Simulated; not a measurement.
# Zr on the C site in C: how the atoms around it move

Zr on the C site in C, a crystal with space group Fd3̄m: neutral, in a supercell of 128 atoms. The atoms were relaxed with PBEsol.

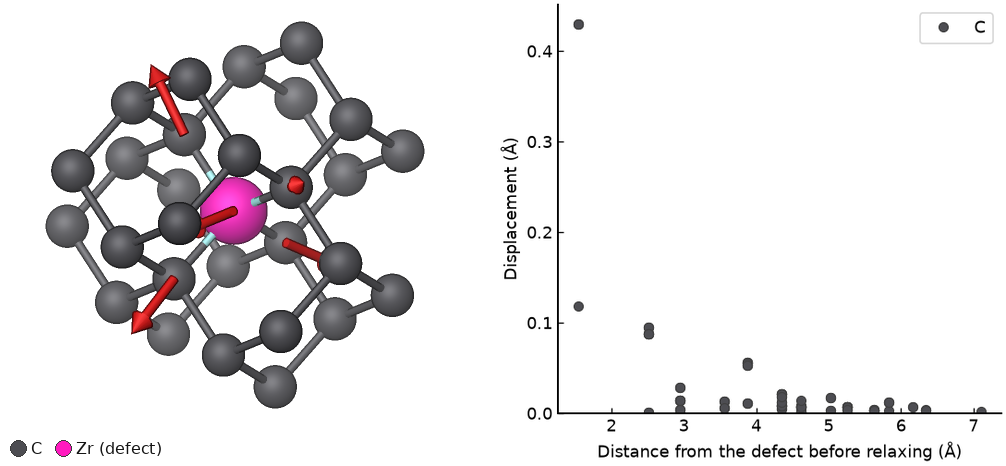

Left: the surroundings of the defect before relaxing, with arrows 3 times as long as the displacements. Right: how far each other atom moves.

The nearest neighbours of the Zr atom are four C. Their distance from it grows from 1.54 to 1.94 Å on average. They don't all do so alike: afterwards they lie between 1.88 and 2.11 Å away. Zr itself leaves the site's centre by 0.45 Å. The largest displacement of another atom is 0.43 Å; beyond 5.0 Å, half the shortest distance between a defect and its periodic image, no atom moves by more than 0.02 Å.

Cost of the run (relaxation of atoms, PBEsol, ZrC127, 128 atoms, k-mesh 1×1×1, cutoff 420 eV): 1.9 min of wall time on 4 threads of Arm Neoverse V2, shared host.
